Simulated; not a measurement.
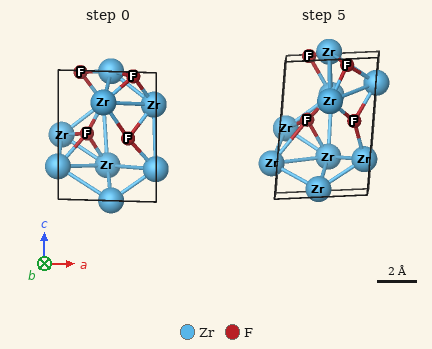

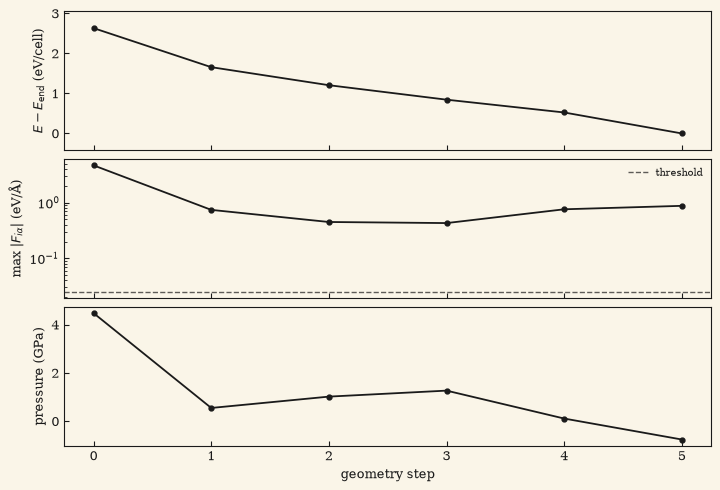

First and last geometry of a relaxation of a crystal of Zr3F2 (a generated structure, set up in P1) (coarse preliminary run), with the history of the run. Style: ball-and-stick. Shown: the cell of the calculation, reduced to other axes, along the b axis. Lengths and directions refer to the drawn axes.

Theory: DFT PBE, scalar-relativistic, plane waves, PAW.

Input
```yaml
crystal:
  lattice:
    - [2.401645758, -2.4289903009, -3.9455412749]
    - [2.3232179331, -2.4232076669, 3.8932293687]
    - [-4.6851194517, -4.8124537283, 0.0451275111]
  atoms:
    - { symbol: Zr, position: [0.5319805326, -0.0044847744, 0.7459377113] }
    - { symbol: Zr, position: [0.0033673674, 0.4603125309, 0.2412839189] }
    - { symbol: Zr, position: [0.9710717223, 0.5020101734, 0.7264432676] }
    - { symbol: Zr, position: [0.4860624596, 0.9747716762, 0.2466055958] }
    - { symbol: Zr, position: [-0.0153690411, 0.0322296403, 0.4996801468] }
    - { symbol: Zr, position: [0.5134923149, 0.5386354988, -0.0020812202] }
    - { symbol: F, position: [0.2990147096, 0.7127066277, 0.5143839227] }
    - { symbol: F, position: [0.7975119206, 0.2260547582, 1.010869818] }
    - { symbol: F, position: [0.7290228947, 0.2918517126, 0.4844323477] }
    - { symbol: F, position: [0.1838451195, 0.7659121565, 0.0324444915] }
basis:
  ecutwfc: 420
kpoints:
  mp_grid: { grid: [4, 4, 4] }
hamiltonian:
  xc: pbe
scf:
  occupations: { method: gaussian, width: 0.2 }
  lower_state_search: "off"
output:
  forces: true
  stress: true
  eigenvalues: true
relax:
  adjacent_minimum: "off"
  f_tol: 0.025
  max_steps: 60
  cell: { stress_tol: 0.25 }
```

Command:
```bash
dft run input.yaml --threads 1 --pin off --max-ram 2560MiB --backend cpu --events-out ev --progress --plain --runs-dir out
```

> Did the run converge, and what did it change?

The run was cut off at its time limit before the relaxation converged, so the last structure is only a point on the way. The largest move relative to the cell is that of F7, 0.57 Å along [2 1 1]. By element the largest moves are F 0.57 Å, Zr 0.54 Å. Cell: a 5.141 → 4.880 Å (−5.1 %), b 5.219 → 5.446 Å (+4.4 %), c 6.717 → 7.172 Å (+6.8 %), α 90.4° → 83.6°, β 91.6° → 83.4°, γ 98.3° → 97.4°. Volume +4.5 %. Near-neighbour distances that change, for instance: Zr3–F7 2.339 → 3.329 Å, Zr1–F10 2.756 → 3.573 Å, Zr1–Zr3 3.661 → 2.854 Å, Zr2–Zr6 3.084 → 3.836 Å. Near contacts open, among them: Zr3–F7 (2.34 → 3.33 Å). Among the angles between lasting bonds that change: Zr2–F10–Zr3 91.0° → 119.2°, Zr2–F10–Zr6 88.7° → 116.1°, Zr3–F10–Zr4 162.0° → 138.4°. The space group stays P1 (No. 1). The energy falls by 2.634 eV per cell of the calculation in 5 geometry steps. The largest force component goes from 4.7 to 0.88 eV/Å. The pressure goes from 4.48 to −0.76 GPa. Cost: 6 min on 1 thread of Arm Neoverse V1, on a shared host, peak memory 0.57 GiB.
